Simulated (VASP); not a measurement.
# NdH2 with PBEsol + U: from relaxation to properties, part 7 of 10

Wanted: the relaxed cell of NdH2 and its properties. The start is a cell from a database of measured crystal structures.

VASP 6.6.1, plane waves and PAW; the level of theory is named at each step.

Still holding for the runs below: The magnetic order comes from the search above, where another run lay slightly lower; longer or canted patterns were not tried. DFT+U on an f shell has many metastable occupations, and no search among them was made.

So far, moment of the cell, from the last line of the log (μB): step 2 (magnetic order: ferromagnetic) 3.19; step 6 (full relaxation (PBEsol + U)) 3.23; step 7 (second relaxation) 3.24.

## Step 9: Bands along the symmetry lines (PBEsol + U)

Level of this step: PBEsol, DFT+U (Nd f 5 eV), spin-polarised from a ferromagnetic start; plane waves and PAW (Nd, H) (VASP).

The mesh alone shows little of the dispersion and can miss band extrema, so KPOINTS_OPT adds a path through the symmetry points after the self-consistent cycle.

Contents of INCAR:

```
SYSTEM = NdH2
PREC = Accurate
ENCUT = 440
EDIFF = 1E-06
NELM = 150
ISMEAR = 0
SIGMA = 0.05
LREAL = .FALSE.
ALGO = Normal
GGA = PS
NBANDS = 24
ISPIN = 2
MAGMOM = 2.91 -0.011 -0.011
LDAU = .TRUE.
LDAUTYPE = 2
LDAUL = 3 -1
LDAUU = 5 0
LDAUJ = 0 0
LDAUPRINT = 1
LASPH = .TRUE.
LMAXMIX = 6
AMIX = 0.2
BMIX = 1E-04
AMIX_MAG = 0.8
BMIX_MAG = 1E-04
LORBIT = 11
LWAVE = .FALSE.
LCHARG = .FALSE.
KPAR = 8
```

Contents of POSCAR:

```
NdH2
1.0
    0.0000000000      2.6946752964      2.6946752964
    2.6946752964      0.0000000000      2.6946752964
    2.6946752964      2.6946752964      0.0000000000
Nd H
1 2
Direct
    0.0000000000      0.0000000000      0.0000000000
    0.2500000000      0.2500000000      0.2500000000
    0.7500000000      0.7500000000      0.7500000000
```

Contents of KPOINTS:

```
Automatic mesh
0
Gamma
9 9 9
0 0 0
```

Contents of KPOINTS_OPT:

```
Line mode
16
Line-mode
Reciprocal
  0.00000000   0.00000000   0.00000000 GAMMA
  0.50000000   0.00000000   0.50000000 X

  0.50000000   0.00000000   0.50000000 X
  0.50000000   0.25000000   0.75000000 W

  0.50000000   0.25000000   0.75000000 W
  0.37500000   0.37500000   0.75000000 K

  0.37500000   0.37500000   0.75000000 K
  0.00000000   0.00000000   0.00000000 GAMMA

  0.00000000   0.00000000   0.00000000 GAMMA
  0.50000000   0.50000000   0.50000000 L

  0.50000000   0.50000000   0.50000000 L
  0.62500000   0.25000000   0.62500000 U

  0.62500000   0.25000000   0.62500000 U
  0.50000000   0.25000000   0.75000000 W

  0.50000000   0.25000000   0.75000000 W
  0.50000000   0.50000000   0.50000000 L

  0.50000000   0.50000000   0.50000000 L
  0.37500000   0.37500000   0.75000000 K

  0.62500000   0.25000000   0.62500000 U
  0.50000000   0.00000000   0.50000000 X
```

Potentials, in the order of the species: Nd and H (PBE family, release 64).

Started as:

```console
$ mpirun -np 8 vasp_std
```

The program printed:

```text
[... set-up lines as in an earlier step ...]
 entering main loop
       N       E                     dE             d eps       ncg     rms          rms(c)
DAV:   1     0.756666863392E+02    0.75667E+02   -0.54029E+03  4936   0.138E+03
DAV:   2    -0.843050023968E+01   -0.84097E+02   -0.76040E+02  5528   0.232E+02
DAV:   3    -0.139700806551E+02   -0.55396E+01   -0.54728E+01  4984   0.659E+01
DAV:   4    -0.141239180313E+02   -0.15384E+00   -0.15333E+00  5496   0.541E+00
DAV:   5    -0.141479329999E+02   -0.24015E-01   -0.24012E-01  4544   0.140E+00    0.446E+01
DAV:   6    -0.130798651689E+02    0.10681E+01   -0.27385E+01  5120   0.691E+01    0.722E+01
DAV:   7    -0.126635434892E+02    0.41632E+00   -0.28157E+00  5064   0.350E+01    0.458E+01
DAV:   8    -0.134649066488E+02   -0.80136E+00   -0.80697E+00  4824   0.308E+01    0.173E+01
DAV:   9    -0.141662092807E+02   -0.70130E+00   -0.82824E-01  5584   0.779E+00    0.124E+01
DAV:  10    -0.146709239402E+02   -0.50471E+00   -0.67220E-02  5336   0.209E+00    0.505E+00
DAV:  11    -0.146817022678E+02   -0.10778E-01   -0.40600E-02  5288   0.283E+00    0.391E+00
DAV:  12    -0.146664016453E+02    0.15301E-01   -0.86000E-03  5992   0.113E+00    0.346E+00
DAV:  13    -0.145728797350E+02    0.93522E-01   -0.14890E-01  4784   0.615E+00    0.293E+00
DAV:  14    -0.145707420580E+02    0.21377E-02   -0.22872E-02  5840   0.171E+00    0.254E+00
DAV:  15    -0.145703840303E+02    0.35803E-03   -0.57949E-03  5328   0.122E+00    0.186E+00
DAV:  16    -0.145685623881E+02    0.18216E-02   -0.61573E-03  5264   0.145E+00    0.841E-01
DAV:  17    -0.145668357522E+02    0.17266E-02   -0.44853E-03  5616   0.110E+00    0.358E-01
DAV:  18    -0.145663608228E+02    0.47493E-03   -0.12880E-03  5608   0.539E-01    0.130E-01
DAV:  19    -0.145664301058E+02   -0.69283E-04   -0.22271E-04  5352   0.141E-01    0.110E-01
DAV:  20    -0.145664164394E+02    0.13666E-04   -0.46314E-05  5504   0.105E-01    0.855E-02
DAV:  21    -0.145664125914E+02    0.38480E-05   -0.29432E-05  5520   0.887E-02    0.191E-02
DAV:  22    -0.145664129254E+02   -0.33405E-06   -0.30397E-06  4664   0.163E-02
   1 F= -.14566413E+02 E0= -.14565948E+02  d E =-.929599E-03  mag=     3.2425
 Start KPOINTS_OPT (optional k-point list driver)
k-point batch [1-35\160]
       N       E                     dE             ncg
DAV:   1    -0.180256114850E+04   -0.17133E+05     4928
DAV:   2    -0.475593586969E+04   -0.29534E+04     5496
DAV:   3    -0.495840432333E+04   -0.20247E+03     4936
DAV:   4    -0.496395666066E+04   -0.55523E+01     5680
DAV:   5    -0.496437059103E+04   -0.41393E+00     4288
DAV:   6    -0.496438393216E+04   -0.13341E-01     5704
DAV:   7    -0.496438463735E+04   -0.70519E-03     4264
DAV:   8    -0.496438470831E+04   -0.70959E-04     4240
DAV:   9    -0.496438472010E+04   -0.11790E-04     3176
DAV:  10    -0.496438472219E+04   -0.20879E-05     2728
DAV:  11    -0.496438472291E+04   -0.72480E-06     2440
[...]
k-point batch [141-160\160]
       N       E                     dE             ncg
DAV:   1     0.635146708172E+04   -0.12364E+05     2792
DAV:   2     0.465955754835E+04   -0.16919E+04     3192
DAV:   3     0.453993639130E+04   -0.11962E+03     2800
DAV:   4     0.453668512563E+04   -0.32513E+01     3352
DAV:   5     0.453656666130E+04   -0.11846E+00     2320
DAV:   6     0.453656289452E+04   -0.37668E-02     3360
DAV:   7     0.453656276358E+04   -0.13094E-03     2368
DAV:   8     0.453656275308E+04   -0.10502E-04     2544
DAV:   9     0.453656275252E+04   -0.56058E-06     1560
```

Run time: 46 s. Hardware: 8 MPI ranks of AMD EPYC 7R43, shared host; peak memory 1.8 GiB; 6 min of CPU time.

Parts of OUTCAR (step 9):

```text
   NELECT =      16.0000    total number of electrons

atom =   1  type =  1  l = 3

 onsite density matrix

spin component  1

  0.3753  0.0000 -0.4627  0.0000  0.0000  0.0000  0.0000
  0.0000  0.0193  0.0000 -0.0000 -0.0000 -0.0000  0.0000
 -0.4627  0.0000  0.6142 -0.0000 -0.0000  0.0000  0.0000
  0.0000 -0.0000 -0.0000  0.0168  0.0000  0.0000 -0.0000
  0.0000 -0.0000 -0.0000  0.0000  0.6142  0.0000  0.4627
  0.0000 -0.0000  0.0000  0.0000  0.0000  0.9726 -0.0000
  0.0000  0.0000  0.0000 -0.0000  0.4627 -0.0000  0.3753

spin component  2

  0.0033  0.0000  0.0024  0.0000  0.0000 -0.0000  0.0000
  0.0000  0.0151  0.0000  0.0000 -0.0000 -0.0000 -0.0000
  0.0024  0.0000  0.0020  0.0000  0.0000 -0.0000 -0.0000
  0.0000  0.0000  0.0000  0.0051 -0.0000 -0.0000  0.0000
  0.0000 -0.0000  0.0000 -0.0000  0.0020 -0.0000 -0.0024
 -0.0000 -0.0000 -0.0000 -0.0000 -0.0000  0.0001 -0.0000
  0.0000 -0.0000 -0.0000  0.0000 -0.0024 -0.0000  0.0033

 occupancies and eigenvectors

  o =  0.0001  v =  0.0000  0.0000  0.0000  0.0000  0.0000  0.0000  0.0000 -0.6124 -0.0000  0.7906 -0.0000 -0.0003  0.0003 -0.0002      0.0000  0.0000  0.0000  0.0000  0.0000  0.0000  0.0000  0.0000  0.0000  0.0000  0.0000  0.0000  0.0000  0.0000
  o =  0.0001  v =  0.0000  0.0000  0.0000  0.0000  0.0000  0.0000  0.0000 -0.0002  0.0000  0.0003 -0.0000  0.7906  0.0004  0.6124      0.0000  0.0000  0.0000  0.0000  0.0000  0.0000  0.0000  0.0000  0.0000  0.0000  0.0000  0.0000  0.0000  0.0000
  o =  0.0001  v =  0.0000  0.0000  0.0000  0.0000  0.0000  0.0000  0.0000  0.0002  0.0000 -0.0002  0.0000 -0.0003  1.0000 -0.0002      0.0000  0.0000  0.0000  0.0000  0.0000  0.0000  0.0000  0.0000  0.0000  0.0000  0.0000  0.0000  0.0000  0.0000
  o =  0.0051  v =  0.0000  0.0000  0.0000  0.0000  0.0000  0.0000  0.0000 -0.0012 -0.0000 -0.0009  0.0001  0.6124  0.0000 -0.7906      0.0000  0.0000  0.0000  0.0000  0.0000  0.0000  0.0000  0.0000  0.0000  0.0000  0.0000  0.0000  0.0000  0.0000
  o =  0.0051  v =  0.0000  0.0000  0.0000  0.0000  0.0000  0.0000  0.0000  0.7906 -0.0000  0.6124 -0.0000  0.0009 -0.0000 -0.0012      0.0000  0.0000  0.0000  0.0000  0.0000  0.0000  0.0000  0.0000  0.0000  0.0000  0.0000  0.0000  0.0000  0.0000
  o =  0.0051  v =  0.0000  0.0000  0.0000  0.0000  0.0000  0.0000  0.0000  0.0000 -0.0000  0.0000  1.0000 -0.0001 -0.0000  0.0001      0.0000  0.0000  0.0000  0.0000  0.0000  0.0000  0.0000  0.0000  0.0000  0.0000  0.0000  0.0000  0.0000  0.0000
  o =  0.0151  v =  0.0000  0.0000  0.0000  0.0000  0.0000  0.0000  0.0000 -0.0000 -1.0000 -0.0000 -0.0000 -0.0000 -0.0000 -0.0000      0.0000  0.0000  0.0000  0.0000  0.0000  0.0000  0.0000  0.0000  0.0000  0.0000  0.0000  0.0000  0.0000  0.0000
  o =  0.0168  v =  0.0002 -0.0000  0.0002  0.0186 -0.6123  0.0000  0.7904  0.0000  0.0000  0.0000  0.0000  0.0000  0.0000  0.0000      0.0000  0.0000  0.0000  0.0000  0.0000  0.0000  0.0000  0.0000  0.0000  0.0000  0.0000  0.0000  0.0000  0.0000
  o =  0.0168  v = -0.7906  0.0000 -0.6124  0.0001 -0.0002 -0.0000  0.0002  0.0000  0.0000  0.0000  0.0000  0.0000  0.0000  0.0000      0.0000  0.0000  0.0000  0.0000  0.0000  0.0000  0.0000  0.0000  0.0000  0.0000  0.0000  0.0000  0.0000  0.0000
  o =  0.0168  v = -0.0000  0.0000 -0.0000 -0.9998 -0.0114  0.0000  0.0147  0.0000  0.0000  0.0000  0.0000  0.0000  0.0000  0.0000      0.0000  0.0000  0.0000  0.0000  0.0000  0.0000  0.0000  0.0000  0.0000  0.0000  0.0000  0.0000  0.0000  0.0000
  o =  0.0193  v =  0.0000  1.0000  0.0000  0.0000 -0.0000  0.0000  0.0000  0.0000  0.0000  0.0000  0.0000  0.0000  0.0000  0.0000      0.0000  0.0000  0.0000  0.0000  0.0000  0.0000  0.0000  0.0000  0.0000  0.0000  0.0000  0.0000  0.0000  0.0000
  o =  0.9726  v = -0.0000  0.0000  0.0000  0.0000  0.7772  0.1831  0.6020  0.0000  0.0000  0.0000  0.0000  0.0000  0.0000  0.0000      0.0000  0.0000  0.0000  0.0000  0.0000  0.0000  0.0000  0.0000  0.0000  0.0000  0.0000  0.0000  0.0000  0.0000
  o =  0.9726  v =  0.6124 -0.0000 -0.7906  0.0000  0.0000 -0.0000  0.0000  0.0000  0.0000  0.0000  0.0000  0.0000  0.0000  0.0000      0.0000  0.0000  0.0000  0.0000  0.0000  0.0000  0.0000  0.0000  0.0000  0.0000  0.0000  0.0000  0.0000  0.0000
  o =  0.9726  v = -0.0000  0.0000 -0.0000  0.0000  0.1448 -0.9831  0.1121  0.0000  0.0000  0.0000  0.0000  0.0000  0.0000  0.0000      0.0000  0.0000  0.0000  0.0000  0.0000  0.0000  0.0000  0.0000  0.0000  0.0000  0.0000  0.0000  0.0000  0.0000

 E-fermi :   4.1643

 spin component 1
 k-point     1 :       0.0000    0.0000    0.0000
  band No.  band energies     occupation
    ...
      5      -2.8753      1.00000
      6       0.1954      1.00000
      7       0.1954      1.00000
      8       0.1955      1.00000
      9       2.2652      1.00000
     10       5.1293      0.00000
     11       5.1294      0.00000
     12       5.1294      0.00000
     13       5.1985      0.00000
     14       5.1985      0.00000
    ...

 k-point     2 :       0.1111    0.0000    0.0000
  band No.  band energies     occupation
    ...
      5      -2.5906      1.00000
      6       0.1754      1.00000
      7       0.1755      1.00000
      8       0.1965      1.00000
      9       1.7520      1.00000
     10       5.1507      0.00000
     11       5.1823      0.00000
     12       5.1825      0.00000
     13       5.3115      0.00000
     14       5.3116      0.00000
    ...

  Total       -0.0010562     -0.0010562     -0.0010562     -0.0000000     -0.0000000      0.0000000
  in kB       -0.0432404     -0.0432404     -0.0432404     -0.0000000     -0.0000000      0.0000000
  external PRESSURE =      -0.0432404 kB  Pullay stress =       0.0000000 kB

 POSITION                                       TOTAL-FORCE (eV/Angst)
 -----------------------------------------------------------------------------------
      0.00000      0.00000      0.00000        -0.000000      0.000000      0.000000
      1.34734      1.34734      1.34734         0.000000      0.000000      0.000000
      4.04201      4.04201      4.04201         0.000000     -0.000000     -0.000000
 -----------------------------------------------------------------------------------
    total drift:                               -0.000000     -0.000000      0.000000

  FREE ENERGIE OF THE ION-ELECTRON SYSTEM (eV)
  ---------------------------------------------------
  free  energy   TOTEN  =       -14.5664129254 eV

  energy  without entropy=      -14.5654833268  energy(sigma->0) =      -14.56594813

 magnetization (x)
# of ion       s       p       d       f       tot
--------------------------------------------------
    1       -0.011  -0.108   0.074   2.954   2.910
    2       -0.011   0.001   0.000   0.000  -0.011
    3       -0.011   0.001   0.000   0.000  -0.011
--------------------------------------------------
tot         -0.034  -0.106   0.074   2.954   2.888

[... 8 parts as in an earlier step ...]

[... 14 further parts left out ...]
```

Spin-orbit coupling is off here; with elements this heavy it splits and shifts levels by tenths of an eV or more.

Numbers from this step:

| Item | Value |
| --- | --- |
| SCF cycles | 22 |
| pressure | -0.004324 GPa |
| moment of the cell, from the last line of the log | 3.243 μB |

Spin up. The electronic bands at the labelled points (eV, zero at the Fermi level; # counts the bands kept):

| point | #3 | #4 | #5 | #6 | #7 | #8 | #9 | #10 |
| --- | --- | --- | --- | --- | --- | --- | --- | --- |
| Γ | -3.97 | -3.97 | -1.90 | 0.96 | 0.96 | 0.96 | 1.03 | 1.03 |
| X | -4.09 | -4.09 | -2.70 | -1.96 | 1.23 | 1.23 | 1.45 | 1.55 |
| W | -4.12 | -3.86 | -3.86 | -0.90 | 1.27 | 1.29 | 1.29 | 1.55 |
| K | -4.11 | -4.07 | -3.28 | -1.13 | 1.23 | 1.26 | 1.34 | 1.56 |
| Γ | -3.97 | -3.97 | -1.90 | 0.96 | 0.96 | 0.96 | 1.03 | 1.03 |
| L | -4.11 | -3.96 | -2.66 | 0.80 | 1.01 | 1.01 | 1.25 | 1.25 |
| U | -4.11 | -4.07 | -3.28 | -1.13 | 1.23 | 1.26 | 1.34 | 1.56 |
| W | -4.12 | -3.86 | -3.86 | -0.90 | 1.27 | 1.29 | 1.29 | 1.55 |
| L | -4.11 | -3.96 | -2.66 | 0.80 | 1.01 | 1.01 | 1.25 | 1.25 |
| K | -4.11 | -4.07 | -3.28 | -1.13 | 1.23 | 1.26 | 1.34 | 1.56 |
| jump to U | -4.11 | -4.07 | -3.28 | -1.13 | 1.23 | 1.26 | 1.34 | 1.56 |
| X | -4.09 | -4.09 | -2.70 | -1.96 | 1.23 | 1.23 | 1.45 | 1.55 |

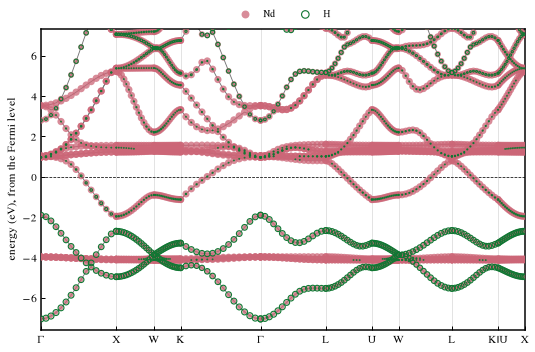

Electronic bands along the path; dots are coloured as in the legend, and their area grows with the weight.

Spin down. Electronic bands along the path, in eV, zero at the Fermi level; # counts the bands kept:

| point | #1 | #2 | #3 | #4 | #5 | #6 | #7 |
| --- | --- | --- | --- | --- | --- | --- | --- |
| Γ | -6.81 | -1.77 | 1.44 | 1.44 | 1.44 | 2.54 | 2.54 |
| X | -4.82 | -2.47 | -1.53 | 2.80 | 2.80 | 2.85 | 3.02 |
| W | -3.70 | -3.70 | -0.42 | 2.05 | 2.83 | 2.85 | 2.86 |
| K | -4.35 | -3.08 | -0.68 | 2.74 | 2.84 | 2.85 | 2.91 |
| Γ | -6.81 | -1.77 | 1.44 | 1.44 | 1.44 | 2.54 | 2.54 |
| L | -5.37 | -2.44 | 1.48 | 1.48 | 2.09 | 2.80 | 2.80 |
| U | -4.35 | -3.08 | -0.68 | 2.74 | 2.84 | 2.85 | 2.91 |
| W | -3.70 | -3.70 | -0.42 | 2.05 | 2.83 | 2.85 | 2.86 |
| L | -5.37 | -2.44 | 1.48 | 1.48 | 2.09 | 2.80 | 2.80 |
| K | -4.35 | -3.08 | -0.68 | 2.74 | 2.84 | 2.85 | 2.91 |
| jump to U | -4.35 | -3.08 | -0.68 | 2.74 | 2.84 | 2.85 | 2.91 |
| X | -4.82 | -2.47 | -1.53 | 2.80 | 2.80 | 2.85 | 3.02 |

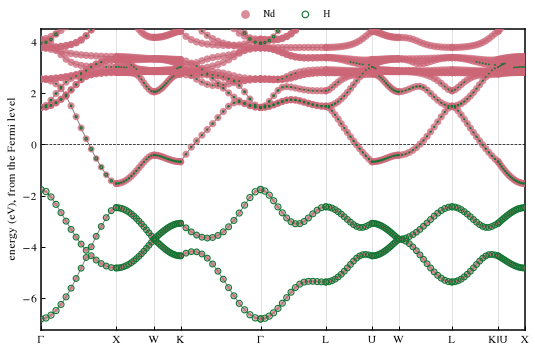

Electronic bands along the path; dots are coloured as in the legend, and their area grows with the weight.

There is no gap at this level.

[end of part 7 of 10]

[Lines on the potential files, build, host, timing and source positions are cut from VASP's logs without a mark.]

[Logs are printed without paths, hosts, clocks, repeated set-up lines and the standing remarks that a program may print on its own settings, such as how far it seeks lower states.]

[Hosts, paths, dates, database ids (printed as entryN), source tags and the programs' standing remarks are cut or masked in the printed files.]

[A measured line is paired with the nearest computed mode of its activity, which favours agreement.]

[In band tables of VASP the shares of atoms and orbitals are scaled to a sum of 1 inside the atoms' spheres.]
